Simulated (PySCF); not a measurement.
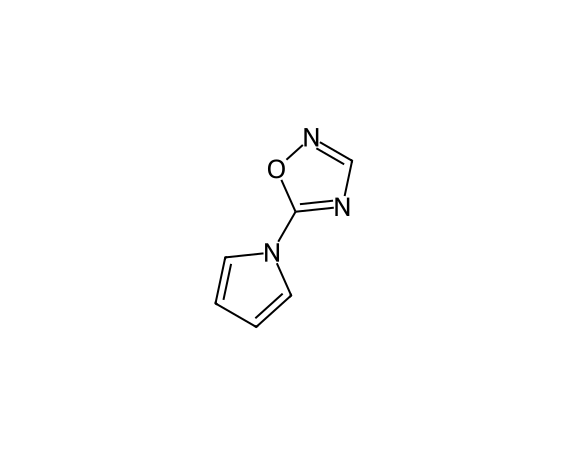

Transcribe the drawing into SMILES.

Answer. c1ccn(-c2ncno2)c1

Give the formula, hydrogens included.

Answer. C6H5N3O.

An optimisation with GFN2-xTB gave a structure of which point group?

Answer. Cs. Other conformers may differ.

More results for the same structure follow; atom numbers are the same in all pictures, views and colours differ. The computed structure is the end point of a GFN2-xTB optimisation. No frequency run is at hand to confirm it as a minimum.

**Geometry**

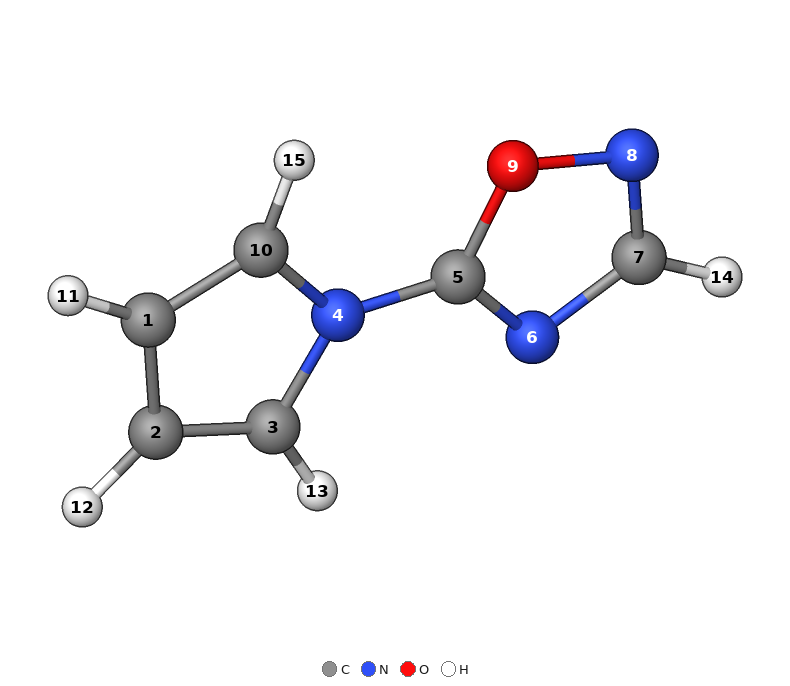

No frequency run is at hand to confirm it as a minimum.

List the bonds and their lengths.

```
   bond  length (Å)     order
  C1–C2       1.422  aromatic
 C1–C10       1.358  aromatic
 C1–H11       1.071    single
  C2–C3       1.357  aromatic
 C2–H12       1.071    single
  C3–N4       1.377  aromatic
 C3–H13       1.070    single
  N4–C5       1.352    single
 N4–C10       1.377  aromatic
  C5–N6       1.305  aromatic
  C5–O9       1.342  aromatic
  N6–C7       1.355  aromatic
  C7–N8       1.296  aromatic
 C7–H14       1.070    single
  N8–O9       1.367  aromatic
C10–H15       1.071    single
```

**Ring current**

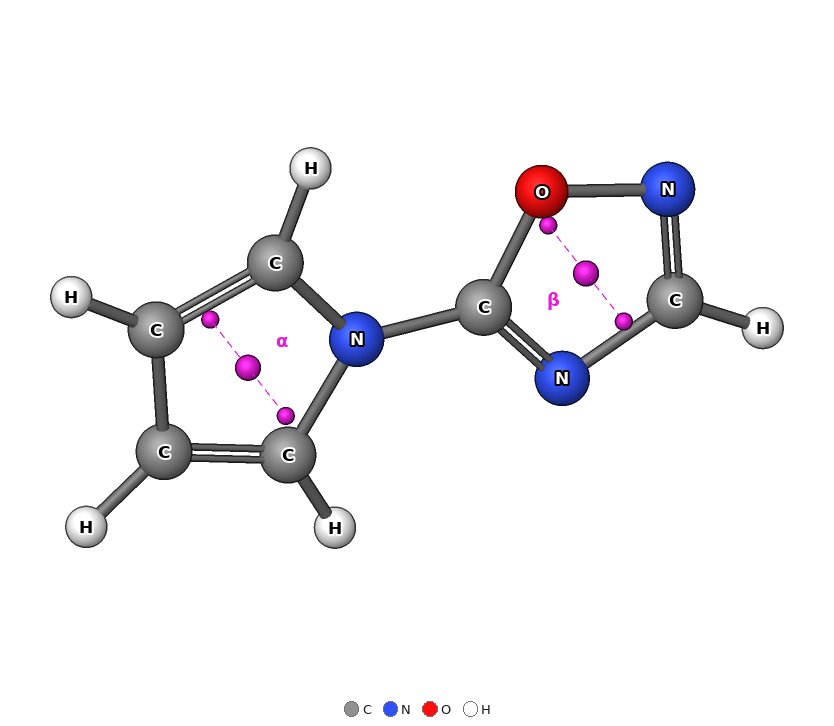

The small points mark where nucleus-independent chemical shifts (NICS) were computed: at the centre of each lettered ring and 1 Å above and below it. No frequency run is at hand to confirm it as a minimum. Method: GIAO PBE0/pcSseg-1 NMR shielding, non-relativistic, gas phase (PySCF 2.14.0).

Give NICS(0), NICS(1) and the out-of-plane component NICS(1)zz for each ring (means of the two sides).

```csv
ring,members,NICS(0),NICS(1),NICS(1)zz
α,C4N,−10.9,−9.2,−23.5
β,C2N2O,−10.0,−9.1,−22.8
```

Values in ppm.

What do the values say about the ring currents?

Answer. Ring α: diatropic, as in an aromatic ring. Ring β: diatropic, as in an aromatic ring. NICS is one index among several.

**Dipole moment**

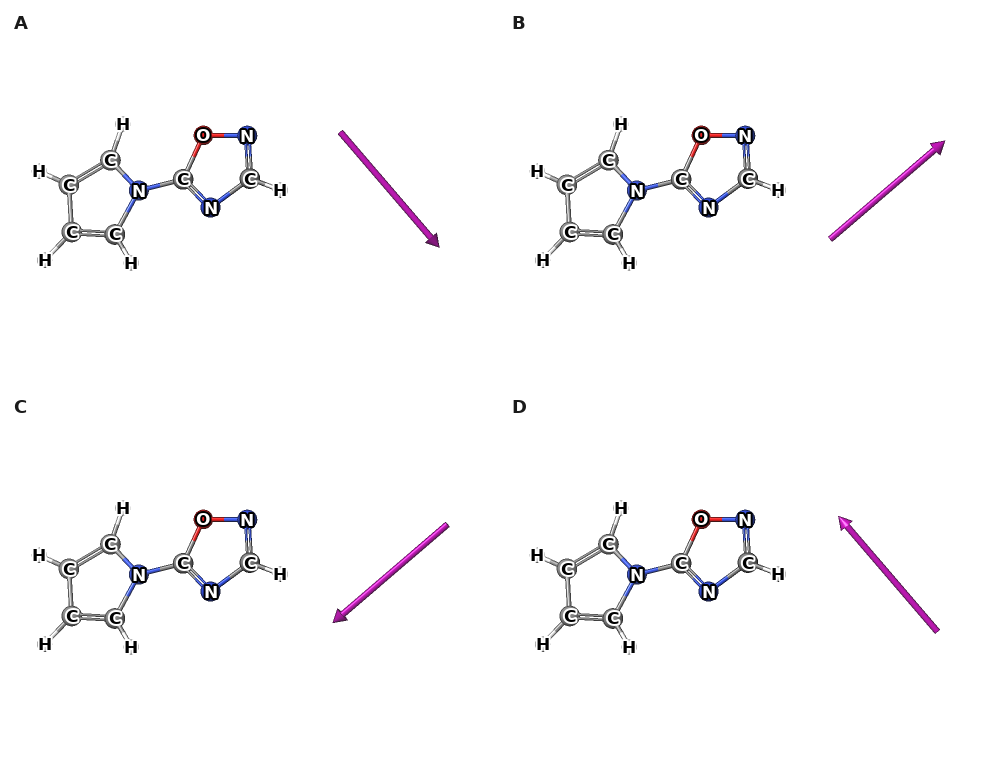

The same molecule four times, each with an arrow. No frequency run is at hand to confirm it as a minimum. Method: PBE0/pcSseg-1, gas phase (PySCF 2.14.0).

Which arrow points along the dipole moment, from the negative to the positive end?

Answer. C. The dipole moment is 1.43 D.

**Charges**

The questions are on Hirshfeld charges. No frequency run is at hand to confirm it as a minimum. Level of theory: PBE0/pcSseg-1, gas phase (PySCF 2.14.0).

List the Hirshfeld charges.

```csv
atom,value (e)
C1,−0.08
C2,−0.08
C3,−0.02
N4,0.00
C5,0.19
N6,−0.21
C7,0.05
N8,−0.12
O9,−0.03
C10,−0.03
H11,0.06
H12,0.06
H13,0.06
H14,0.08
H15,0.06
```

The PBE0/pcSseg-1 NMR shielding run behind this (15 atoms in its input) took 29 s of wall time on one thread (processor not recorded).
